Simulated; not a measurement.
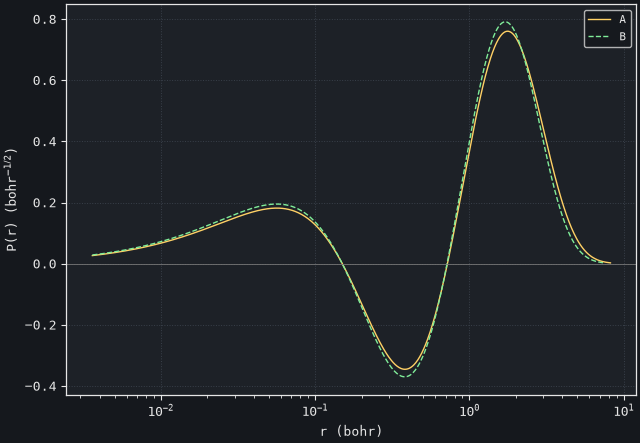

Two charge states of silicon were computed: Si²⁺ in [Ne] 3s2; Si⁺ in [Ne] 3s2 3p1 (high spin). All numbers are computed, not measured: non-relativistic Kohn-Sham, r2SCAN, spin-polarised, spherical densities, point nucleus (the in-house radial solver).

The plot shows P(r) = r R(r) of the 3s up orbital in both runs.

Question: Assign A and B.

Answer: A is Si⁺ in [Ne] 3s2 3p1 (high spin) (⟨r⟩ = 2.08 bohr, eigenvalue −19.9 eV); B is Si²⁺ in [Ne] 3s2 (⟨r⟩ = 1.97 bohr, eigenvalue −28.7 eV). Fewer electrons screen less, so the orbital shrinks.

Cost: of two timed runs behind this, the shorter took 0.13 s of wall time and the longer 0.14 s, on one thread (processor not recorded).
